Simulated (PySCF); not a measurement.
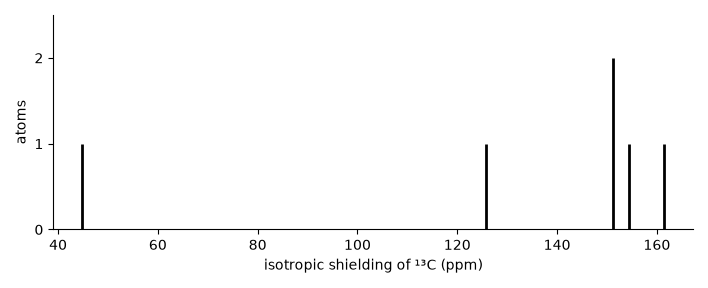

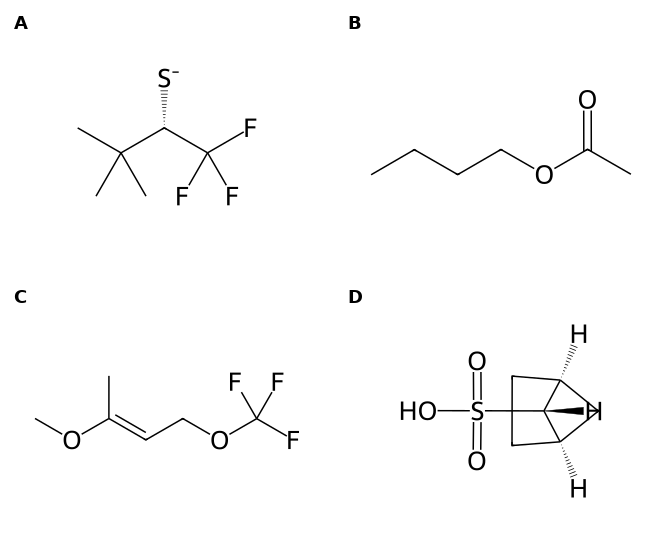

The sticks are computed shieldings of one of the molecules, for one fixed geometry (GFN2-xTB) with near-equal lines merged to their mean. Low shielding means a high chemical shift. Method: GIAO PBE0/pcSseg-1 NMR shielding, non-relativistic, gas phase (PySCF 2.14.0).

Question: Match the spectrum to a structure.

Answer: A, `CC(C)(C)[C@H]([S-])C(F)(F)F`. Its 6 C atoms give lines at 44.9, 125.8, 151.2 (2 atoms), 154.3, 161.5 ppm.

Cost: 3 timed runs behind this (PBE0/pcSseg-1 NMR shielding; inputs of 20 atoms) took 45 to 52 s of wall time each, on one thread (processor not recorded).
